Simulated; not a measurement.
# Gap against strain: armchair GaN nanoribbon (N = 10, H edges)

**Method.** Plane waves with PAW datasets, PBE, Fermi-Dirac smearing of 0.05 eV, no spin-orbit coupling. The period is scaled from its relaxed value of 5.568 Å and the atoms relax, within the symmetry of the start, at each strain ε (in %); gaps, in eV, are read on a band path.

| period (Å) | energy (eV a cell) | place of the conduction minimum (Γ = 0, Z = 1) | ε | gap |
| --- | --- | --- | --- | --- |
| 5.345 | +0.422 | 0.00 | −4 | 2.489 |
| 5.568 | 0.000 | 0.00 | 0 | 2.382 |
| 5.679 | +0.106 | 0.00 | 2 | 2.28 |
| 5.791 | +0.423 | 0.00 | 4 | 2.149 |
| 5.902 | +0.946 | 0.00 | 6 | 1.989 |

One run is withheld: period (Å) = 5.457, with ε = −2. Fit a straight line gap = a + b × ε to the 5 rows shown and predict it.

**Fit.** The means are 1.6 for ε and 2.258 for gap. The sum of products of deviations is −2.928 and the sum of squares in ε is 59.2, so b = −2.928 / 59.2 = −0.04945 and a = 2.258 − (−0.04945) × 1.6 = 2.337. The residuals' standard deviation, with 3 degrees of freedom, is σ = 0.053.

**Prediction.** gap = 2.337 + (−0.04945) × −2 = 2.436. The run gave 2.458, so the prediction less the run is −0.022. The standard error of a prediction there, σ√(1 + 1/5 + (−2 − 1.6)²/59.2), is 0.064, and the miss is 0.35 times that, for a point between the fitted rows. With so few rows σ is itself uncertain.

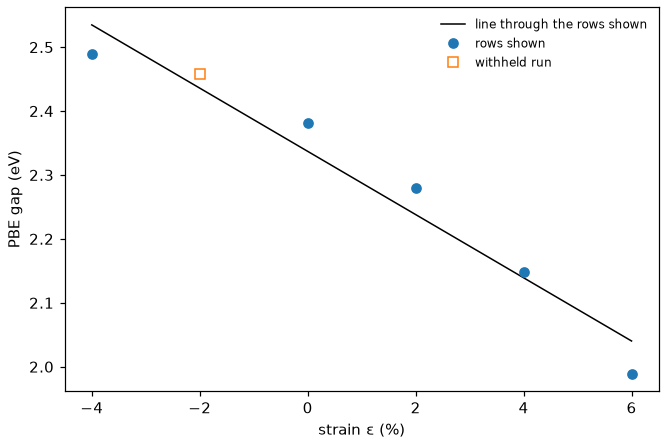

The fitted line, the rows shown and the withheld run.

The gap narrows at every step from compression to tension.

Caveats: Kohn-Sham gaps of a wire among periodic images, which in a check on one flat ribbon (7 Å apart) lowered the gap by 0.2 eV and flattened the slope; the slope b × 100 is a mean deformation potential of the gap, in eV per unit strain. Between neighbouring runs it lies between −8.0 and −1.6 eV, so a bend, a kink or scatter between runs makes one line a rough account. The unstrained row comes from a denser mesh than the others, which shifts its energy a little. Series of this kind are told only where this holds: a gap at every strain (compound wires with polar facets were set aside first). 88 of 101 did.

Measured cost of this study's runs, whether or not they are used above (PBE, Ga5H2N5, 24 atoms, cutoff 420 eV), all on 4 threads of Arm Neoverse V1, shared host:

| run | k-mesh | runs | wall time |
| --- | --- | --- | --- |
| cell relaxation | 1×1×15 | 1 | 2.2 min |
| SCF, bands and DOS | 1×1×15 | 1 | 5 min |
| relaxation of atoms and bands | 1×1×12 | 1 | 5.9 min |
| relaxation of atoms and bands | 1×1×11 | 4 | 5.6 to 6 min each |
